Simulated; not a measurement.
# Relaxation around In on the Al site in AlN

In on the Al site in AlN, a crystal with space group F4̄3m: charge state −1, in a supercell of 54 atoms whose total spin moment was set to 1 μB. The atoms were relaxed with r²SCAN.

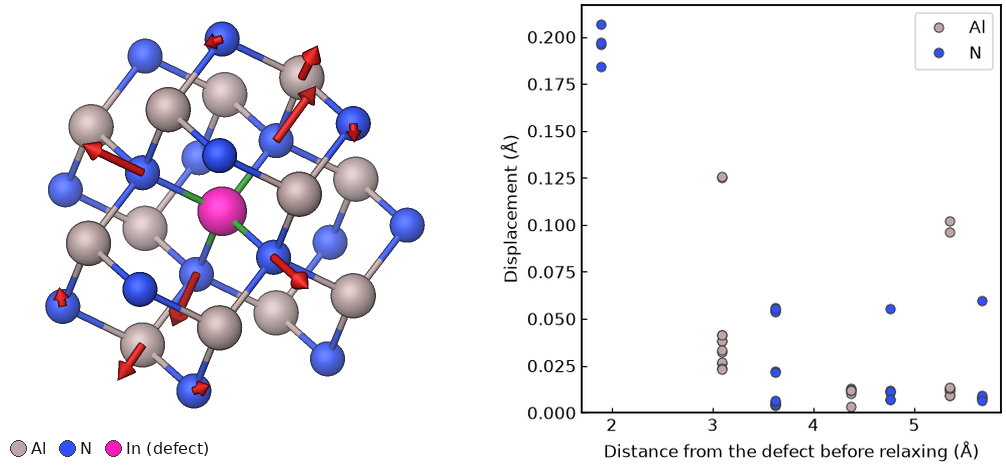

Left: the surroundings of the defect before relaxing, with arrows 7 times as long as the displacements. Right: how far each other atom moves.

The nearest neighbours of the In atom are four N. Their distance from it grows from 1.89 to 2.09 Å on average. The largest displacement of another atom is 0.21 Å; beyond 4.6 Å, half the shortest distance between a defect and its periodic image, no atom moves by more than 0.11 Å.

The run (relaxation of atoms, r2SCAN, spin-polarised, Al26InN27, 54 atoms, charge -1, k-mesh 1×1×1, cutoff 500 eV) took 2.1 min on 4 threads of Arm Neoverse V1, shared host.
